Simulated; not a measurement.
# Ba on the Rh(100) surface

Ba atoms on one face of a Rh(100) slab of four planes, one for every four atoms of the outermost plane. The atoms were relaxed with PBE. Deeper planes are drawn paler.

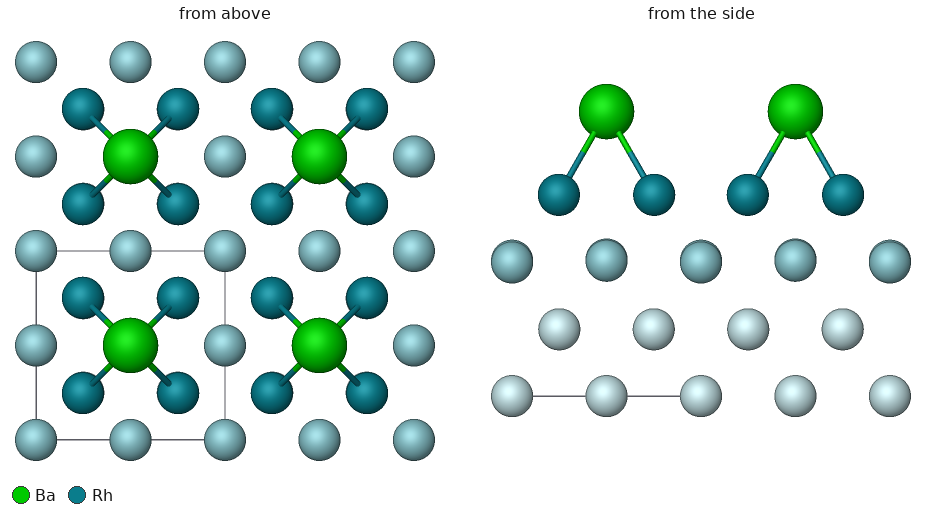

Each Ba sits in a hollow between four atoms, 2.37 Å above the outermost plane of Rh, with Ba–Rh distances of 3.05 Å. Whether another site would be lower in energy isn't told by this run.

Measured cost: 7.6 min on 4 threads of Arm Neoverse V1, shared host (relaxation of atoms and DOS, PBE, BaRh16, 17 atoms, k-mesh 6×6×1, cutoff 420 eV).
